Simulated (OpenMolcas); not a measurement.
# Energy and gradient calculation, with input and output: MgNH2Cl

System: MgNH2Cl.
Method: HF/STO-3G, RHF (OpenMolcas 26.06).

The geometry comes from this level: PBE0-D4/def2-TZVP.

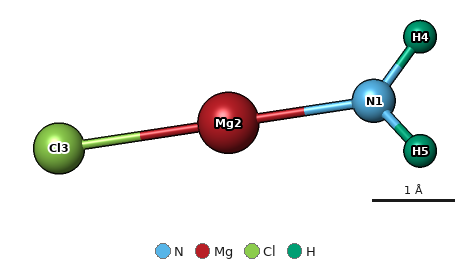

Figure 1. The structure as given in the input (ball-and-stick view, seen at a tilt; atoms are numbered from 1 in the order of the input). Sticks mark near contacts. Bond lengths as drawn: Cl–Mg 2.18 Å, H–N 1.01 Å and Mg–N 1.87 Å.

**Input file**
```
* ClH2MgN Hartree-Fock
&gateway
baslib=$CurrDir
coord
5
angstrom
N       -0.617700       0.544600      -0.444600
Mg       0.624500      -0.561800       0.418000
Cl       2.072300      -1.850800       1.423300
H       -0.787700       1.519100      -0.248100
H       -1.241500       0.275300      -1.190000
basis=STO-3G
group=NoSym
&seward
&scf
thresholds=1e-10 1e-07 1e-07 1e-05
prorbitals=1 2
&alaska
```

Run as:
```bash
export MOLCAS_MEM=1860
pymolcas job.inp > job.log
```

**What the program printed**
```
--- Start Module: gateway ---

                                              &GATEWAY

                       available to each process: 1.9 GB of memory, 1 thread

 Basis Set     1 Label: N.STO-3G
 Basis set is read from library:.
 basistype.tbl is not found

 Basis Set     2 Label: MG.STO-3G
 Basis set is read from library:.
 basistype.tbl is not found

 Basis Set     3 Label: CL.STO-3G
 Basis set is read from library:.
 basistype.tbl is not found

 Basis Set     4 Label: H.STO-3G
 Basis set is read from library:.
 basistype.tbl is not found

++    Symmetry information:
      ---------------------

                    Character Table for C1

                             E
                    a        1  x, y, xy, Rz, z, xz, Ry, yz, Rx, I
--

++    Basis set information:
      ----------------------

      Basis set label: N.STO-3G.........

      Electronic valence basis set:
      ------------------
      Associated Effective Charge   7.000000 au
      Associated Actual Charge      7.000000 au
      Nuclear Model: Point charge

      Shell  nPrim  nBasis  Cartesian Spherical Contaminant
         s       6       2        X
         p       3       1        X

      Basis set label: MG.STO-3G.........

      Electronic valence basis set:
      ------------------
      Associated Effective Charge  12.000000 au
      Associated Actual Charge     12.000000 au
      Nuclear Model: Point charge

      Shell  nPrim  nBasis  Cartesian Spherical Contaminant
         s       9       3        X
         p       6       2        X

      Basis set label: CL.STO-3G.........

      Electronic valence basis set:
      ------------------
      Associated Effective Charge  17.000000 au
      Associated Actual Charge     17.000000 au
      Nuclear Model: Point charge

      Shell  nPrim  nBasis  Cartesian Spherical Contaminant
         s       9       3        X
         p       6       2        X

      Basis set label: H.STO-3G.........

      Electronic valence basis set:
      ------------------
      Associated Effective Charge   1.000000 au
      Associated Actual Charge      1.000000 au
      Nuclear Model: Point charge

      Shell  nPrim  nBasis  Cartesian Spherical Contaminant
         s       3       1        X
--

++    Molecular structure info:
      -------------------------

                    ************************************************
                    **** Cartesian Coordinates / bohr, angstrom ****
                    ************************************************

     Center  Label                x              y              z                     x              y              z
        1      N1              -1.167284       1.029145      -0.840172             -0.617700       0.544600      -0.444600
        2      MG2              1.180134      -1.061648       0.789906              0.624500      -0.561800       0.418000
        3      CL3              3.916079      -3.497505       2.689647              2.072300      -1.850800       1.423300
        4      H4              -1.488537       2.870683      -0.468841             -0.787700       1.519100      -0.248100
        5      H5              -2.346095       0.520242      -2.248774             -1.241500       0.275300      -1.190000

                    ***************************************
                    *    InterNuclear Distances / bohr    *
                    ***************************************

               1 N1            2 MG2           3 CL3           4 H4            5 H5
    1 N1       0.000000
    2 MG2      3.541036        0.000000
    3 CL3      7.667514        4.126477        0.000000
    4 H4       1.905873        4.916246        8.929712        0.000000
    5 H5       1.905974        4.916324        8.930012        3.070528        0.000000

                    *******************************************
                    *    InterNuclear Distances / angstrom    *
                    *******************************************

               1 N1            2 MG2           3 CL3           4 H4            5 H5
    1 N1       0.000000
    2 MG2      1.873836        0.000000
    3 CL3      4.057474        2.183638        0.000000
    4 H4       1.008545        2.601565        4.725400        0.000000
    5 H5       1.008598        2.601607        4.725559        1.624853        0.000000

                    **************************************
                    *    Valence Bond Angles / degree    *
                    **************************************
                          Atom centers                 Phi
                      4 H4       1 N1       5 H5       107.32
--

            Nuclear Potential Energy            105.03911332 au

--- Stop Module: gateway /rc=_RC_ALL_IS_WELL_ ---

--- Start Module: seward ---

                                              &SEWARD

                       available to each process: 1.9 GB of memory, 1 thread

               SEWARD will generate:
                  Multipole Moment integrals up to order  2
                  Kinetic Energy integrals
                  Nuclear Attraction integrals (point charge)
                  One-Electron Hamiltonian integrals
                  Velocity integrals
                  Orbital angular momentum around (  1.9345  -1.7331   1.3138 )
                  Velocity quadrupole around (  1.9345  -1.7331   1.3138 )
                  Two-Electron Repulsion integrals

                   Integrals are discarded if absolute value <: 1.00E-14
                   Integral cutoff threshold is set to       <: 1.00E-16

            Nuclear Potential Energy            105.03911332 au

      Basis set specifications :
      Symmetry species         a
      Basis functions           25

--- Stop Module: seward /rc=_RC_ALL_IS_WELL_ ---

--- Start Module: scf ---

                                                &SCF

                       available to each process: 1.9 GB of memory, 1 thread

++    Input section:
      --------------

      Header of the integral files:

      Cartesian coordinates in angstrom:
      -----------------------------------------------------
      No.  Label        X            Y            Z
      -----------------------------------------------------
       1   N1        -0.61770000   0.54460000  -0.44460000
       2   MG2        0.62450000  -0.56180000   0.41800000
       3   CL3        2.07230000  -1.85080000   1.42330000
       4   H4        -0.78770000   1.51910000  -0.24810000
       5   H5        -1.24150000   0.27530000  -1.19000000
      -----------------------------------------------------
      Nuclear repulsion energy =  105.03911332
--

++    Orbital specifications:
      -----------------------

      Symmetry species               1
                                     a
      Frozen orbitals                0
      Occupied orbitals             19
      Secondary orbitals             6
      Deleted orbitals               0
      Total number of orbitals      25
      Number of basis functions     25
--

      Molecular charge                           0.000

++    Optimization specifications:
      ----------------------------

      SCF Algorithm: Conventional
      Minimized density differences are used
      Number of density matrices in core                 5
      Maximum number of NDDO SCF iterations            400
      Maximum number of HF SCF iterations              400
      Threshold for SCF energy change             1.00E-10
      Threshold for density matrix                1.00E-07
      Threshold for Fock matrix                   1.00E-07
      Threshold for linear dependence             1.00E-09
      Threshold at which DIIS is turned on        1.50E-01
      Maximum depth in the DIIS procedure                5
      Maximum depth in the BFGS Hessian update          30
      Threshold at which QNR/C2DIIS is turned on  7.50E-02
      Threshold for Norm(delta) (QNR/C2DIIS)      1.00E-05
      All orbitals punched on: SCFORB
--

      Input vectors read from INPORB
      Orbital file label: *Guess orbitals

++ Convergence information
                                   SCF        iterations: Energy and convergence statistics

Iter     Tot. SCF        One-elec.       Two-elec.     Energy      Max Dij or  Max Fij      DNorm      TNorm      AccCon     Time
         Energy          Energy          Energy        Change      Delta Norm                                                in Sec.
   1  -706.458009936 -1196.567849552   385.070726294   0.00E+00    3.75E-01*   1.93E-01*    9.47E+00   1.04E+02   None         0.
   2  -706.713782608 -1194.088137464   382.335241534  -2.56E-01*   7.49E-02*   5.78E-02*    1.91E+00   1.04E+02   EDIIS        0.
   3  -706.723125751 -1194.235614055   382.473374983  -9.34E-03*   1.59E-02*   1.05E-02*    3.06E-01   1.04E+02   c2DIIS       0.
   4  -706.723648031 -1194.172334878   382.409573525  -5.22E-04*   3.55E-03*   3.73E-03*    4.20E-02   1.04E+02   QNRc2DIIS    0.
   5  -706.723684951 -1194.175918440   382.413120168  -3.69E-05*   1.52E-03*   7.17E-04*    6.29E-03   1.04E+02   QNRc2DIIS    0.
   6  -706.723688772 -1194.173870526   382.411068433  -3.82E-06*   1.75E-04*   7.21E-05*    1.45E-03   1.04E+02   QNRc2DIIS    0.
   7  -706.723688831 -1194.173977514   382.411175361  -5.89E-08*   7.07E-05*   2.80E-05*    1.40E-04   1.04E+02   QNRc2DIIS    0.
   8  -706.723688837 -1194.174066573   382.411264415  -6.26E-09*   4.72E-06    1.82E-06*    3.40E-05   1.04E+02   QNRc2DIIS    0.
   9  -706.723688837 -1194.174066616   382.411264458  -3.55E-11    8.56E-07    3.60E-07*    2.63E-04   1.04E+02   QNRc2DIIS    0.
  10  -706.723688837 -1194.174070293   382.411268135  -9.09E-13    6.72E-08    2.30E-08     6.54E-03   1.04E+02   QNRc2DIIS    0.

       Convergence after  10 Iterations
--

 *****************************************************************************************************************************
 *                                             SCF/KS-DFT Program, Final results                                             *
 *                                                       Final Results                                                       *
 *****************************************************************************************************************************

::    Total SCF energy                               -706.7236888373
      One-electron energy                           -1194.1740702935
      Two-electron energy                             382.4112681346
      Nuclear repulsion energy                        105.0391133216
      Kinetic energy (interpolated)                   695.5097238812
      Virial theorem                                    1.0161233762
      Total spin, S(S+1)                                0.0000000000
      Total spin, S                                     0.0000000000
      Max non-diagonal density matrix element           0.0000000896
      Max non-diagonal Fock matrix element              0.0000000082

      All orbitals with orbital energies smaller than  E(LUMO)+0.5 are printed

++    Molecular orbitals:
      -------------------

      Title: SCF orbitals

      Molecular orbitals for symmetry species 1: a

      Basis set list:
        1 N1     1s                 10 MG2    2px                19 CL3    2px
        2 N1     1s                 11 MG2    2py                20 CL3    2py
        3 N1     2px                12 MG2    2py                21 CL3    2py
        4 N1     2py                13 MG2    2pz                22 CL3    2pz
        5 N1     2pz                14 MG2    2pz                23 CL3    2pz
        6 MG2    1s                 15 CL3    1s                 24 H4     1s
        7 MG2    1s                 16 CL3    1s                 25 H5     1s
        8 MG2    1s                 17 CL3    1s
        9 MG2    2px                18 CL3    2px

  Index Energy  Occupation Coefficients ...

    1 -103.5036    2.0000         15 CL3    1s     ( 0.994),

    2  -48.6346    2.0000          6 MG2    1s     ( 0.994),

    3  -15.1339    2.0000          1 N1     1s     ( 0.993),

    4  -10.2079    2.0000         16 CL3    1s     ( 1.053),

    5   -7.6503    2.0000         18 CL3    2px    ( 0.656),    20 CL3    2py    (-0.584),    22 CL3    2pz    ( 0.455),

    6   -7.6473    2.0000         20 CL3    2py    ( 0.758),    22 CL3    2pz    ( 0.574),

    7   -7.6473    2.0000         18 CL3    2px    ( 0.688),    22 CL3    2pz    (-0.666),

    8   -3.7327    2.0000          7 MG2    1s     ( 1.020),

    9   -2.1716    2.0000          9 MG2    2px    ( 0.657),    13 MG2    2pz    (-0.635),

   10   -2.1715    2.0000         11 MG2    2py    (-0.723),    13 MG2    2pz    (-0.548),

   11   -2.1702    2.0000          9 MG2    2px    ( 0.624),    11 MG2    2py    (-0.556),    13 MG2    2pz    ( 0.434),

   12   -0.9630    2.0000          2 N1     1s     ( 0.751),

   13   -0.9038    2.0000         17 CL3    1s     ( 1.002),

   14   -0.5043    2.0000          4 N1     2py    ( 0.430),     5 N1     2pz    ( 0.326),    24 H4     1s     ( 0.450),    25 H5     1s     (-0.450),

   15   -0.3955    2.0000          2 N1     1s     (-0.302),     3 N1     2px    (-0.391),     4 N1     2py    ( 0.348),     5 N1     2pz    (-0.271),
                                   7 MG2    1s     ( 0.218),     8 MG2    1s     (-0.378),    19 CL3    2px    ( 0.235),    21 CL3    2py    (-0.210),
                                  24 H4     1s     ( 0.229),    25 H5     1s     ( 0.229),

   16   -0.3480    2.0000         19 CL3    2px    ( 0.541),    21 CL3    2py    (-0.482),    23 CL3    2pz    ( 0.376),

   17   -0.3216    2.0000         19 CL3    2px    ( 0.704),    23 CL3    2pz    (-0.681),

   18   -0.3212    2.0000         21 CL3    2py    ( 0.779),    23 CL3    2pz    ( 0.590),

   19   -0.2477    2.0000          3 N1     2px    (-0.677),     5 N1     2pz    ( 0.657),

   20    0.3329    0.0000          8 MG2    1s     ( 1.103),

   21    0.4555    0.0000         12 MG2    2py    ( 0.810),    14 MG2    2pz    ( 0.613),

   22    0.4766    0.0000         10 MG2    2px    ( 0.744),    14 MG2    2pz    (-0.720),

   23    0.7243    0.0000          2 N1     1s     (-1.116),    24 H4     1s     ( 0.765),    25 H5     1s     ( 0.765),

   24    0.8279    0.0000          4 N1     2py    ( 0.827),     5 N1     2pz    ( 0.626),    24 H4     1s     (-0.839),    25 H5     1s     ( 0.839),

--

++    Molecular charges:
      ------------------

      Mulliken charges per centre and basis function type
      ---------------------------------------------------

                N1      MG2     CL3     H4      H5
      1s       3.5375  4.4718  5.9890  0.9065  0.9065
      2px      1.5465  2.1712  3.8464  0.0000  0.0000
      2pz      1.4690  2.1106  3.9132  0.0000  0.0000
      2py      1.1321  2.1273  3.8726  0.0000  0.0000
      Total    7.6851 10.8808 17.6211  0.9065  0.9065

      N-E     -0.6851  1.1192 -0.6211  0.0935  0.0935

      Total electronic charge=   38.000000

      Total            charge=   -0.000000
--

++    Molecular properties:
      ---------------------

      Charge (e):
                      =   -0.0000
      Dipole Moment (debye):
      Origin of the operator (angstrom)=    1.0237   -0.9171    0.6952
                   X= -2.0036E+00               Y=  1.7806E+00               Z= -1.3882E+00           Total=  3.0187E+00
      Quadrupole Moment (debye*angstrom):
      Origin of the operator (angstrom)=    1.0237   -0.9171    0.6952
                  XX= -3.0045E+01              XY=  6.2339E+00              XZ= -4.2693E+00              YY= -2.7777E+01
                  YZ=  4.8685E+00              ZZ= -2.6190E+01
      In traceless form (debye*angstrom)
                  XX= -3.0620E+00              XY=  9.3508E+00              XZ= -6.4040E+00              YY=  3.4098E-01
                  YZ=  7.3027E+00              ZZ=  2.7210E+00
--

--- Stop Module: scf /rc=_RC_ALL_IS_WELL_ ---

--- Start Module: alaska ---

                                              &ALASKA

                       available to each process: 1.9 GB of memory, 1 thread

                     Threshold for contributions to the gradient: 1.000E-07

                    ********************************************
                    * Symmetry Adapted Cartesian Displacements *
                    ********************************************

           Irreducible representation : a
           Basis function(s) of irrep: x, y, xy, Rz, z, xz, Ry, yz, Rx, I

 Basis Label        Type   Center Phase
   1   N1           x         1     1
   2   N1           y         1     1
   3   N1           z         1     1
   4   MG2          x         2     1
   5   MG2          y         2     1
   6   MG2          z         2     1
   7   CL3          x         3     1
   8   CL3          y         3     1
   9   CL3          z         3     1
  10   H4           x         4     1
  11   H4           y         4     1
  12   H4           z         4     1
  13   H5           x         5     1
  14   H5           y         5     1
  15   H5           z         5     1

                     No automatic utilization of translational and rotational invariance of the energy is employed.

 Conventional ERI gradients!

 **************************************************
 *              Molecular gradients               *
 **************************************************

  Irreducible representation: a
 ------------------------------------------------------------------------------------------
                              X                       Y                       Z
 ------------------------------------------------------------------------------------------
  N1               -3.81435205668561E-02    3.39849851689680E-02   -2.64106495292262E-02
  MG2               1.11983994013842E-02   -9.97842801309412E-03    7.76738058736370E-03
  CL3               1.93654772971446E-02   -1.72398881424662E-02    1.34474729239358E-02
  H4                1.07320144986500E-03   -1.08745408694415E-02   -3.05796994971930E-03
  H5                6.50644241846665E-03    4.10787185605777E-03    8.25376596764960E-03
 ------------------------------------------------------------------------------------------

--- Stop Module: alaska /rc=_RC_ALL_IS_WELL_ ---

.##################.
.# Happy landing! #.
.##################.

    Timing: Wall=2.19 User=1.74 System=0.44
```

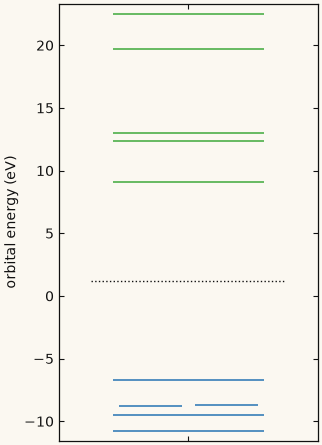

Figure 2. Orbital energies near the frontier; the dotted line parts filled from empty levels, and levels within 0.02 eV of each other stand side by side. Highest filled −6.74 eV, lowest empty 9.06 eV, 15.80 eV apart.

**Results in brief**

```json
{"quantity": "outcome", "value": "converged"}
{"quantity": "total energy", "value": "−706.723689 hartree"}
{"quantity": "basis functions", "value": "25"}
{"quantity": "largest force", "value": "2.957 eV/Å"}
{"quantity": "HOMO", "value": "−6.74 eV"}
{"quantity": "LUMO", "value": "9.06 eV"}
{"quantity": "dipole moment", "value": "3.02 debye"}
{"quantity": "hardware", "value": "1 thread of Intel Xeon @ 2.50GHz (Skylake/Cascade Lake), 128 GiB of memory available, shared host"}
{"quantity": "wall time", "value": "2.5 s"}
{"quantity": "peak memory", "value": "0.37 GiB"}
```
